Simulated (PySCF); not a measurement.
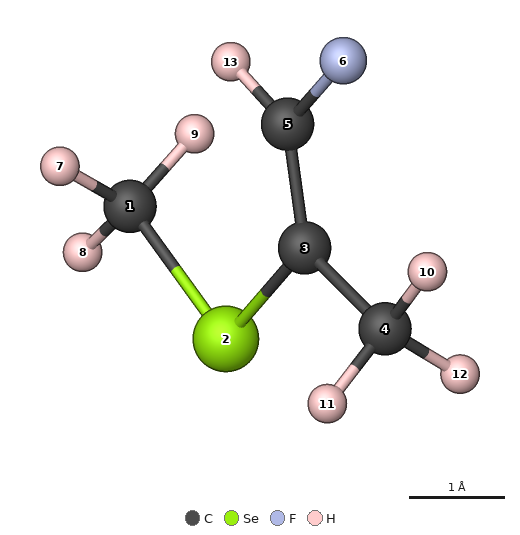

Starting structure of C₄H₇FSe. Style: ball-and-stick. Shown from a free direction.

The start comes from GFN2-xTB.

Computed with PBE0-D3(BJ)/def2-SVP geometry optimisation, gas phase in PySCF 2.14.0, density-fitted response routines.

```xyz
13

C     2.3638    0.0148   -0.1698
Se    0.8863   -1.0768    0.4811
C    -0.6447   -0.1247   -0.1557
C    -1.9484   -0.7637    0.2002
C    -0.5302    0.9977   -0.8504
F    -1.6185    1.6616   -1.3006
H     2.3411    0.0519   -1.2557
H     3.2745   -0.4757    0.1641
H     2.3028    1.0109    0.2605
H    -2.7777   -0.1747   -0.1841
H    -1.9961   -1.7693   -0.2188
H    -2.0387   -0.8493    1.2835
H     0.3816    1.4978   -1.1333
```

> Where does the relaxation end?

After 11 geometry steps the energy has fallen by 3.52 kJ/mol. Largest force component: 0.82 eV/Å at the start, 0.006 eV/Å at the end. H9 moves most after the best rigid fit: 0.049 Å. Largest moves by element: H 0.049 Å, C 0.036 Å, Se 0.031 Å, F 0.026 Å. Among the contacts that change: C1–Se2 1.949 → 1.935 Å, C5–H13 1.078 → 1.091 Å, C5–F6 1.352 → 1.339 Å, C1–H7 1.087 → 1.099 Å. Bond angles that change, for instance: C1–Se2–C3 102.5° → 100.4°.

Final geometry:

```xyz
13

C     2.3277    0.0161   -0.1672
Se    0.8926   -1.1072    0.4819
C    -0.6153   -0.1392   -0.1534
C    -1.9299   -0.7591    0.2027
C    -0.5158    0.9909   -0.8588
F    -1.6023    1.6472   -1.2863
H     2.3278    0.0601   -1.2651
H     3.2605   -0.4523    0.1740
H     2.2563    1.0265    0.2587
H    -2.7566   -0.1399   -0.1690
H    -2.0236   -1.7654   -0.2366
H    -2.0352   -0.8651    1.2943
H     0.4094    1.4879   -1.1539
```

Run time: the PBE0-D3(BJ)/def2-SVP geometry optimisation behind this (13 atoms in its input) took 64 s of wall time on one thread (processor not recorded).
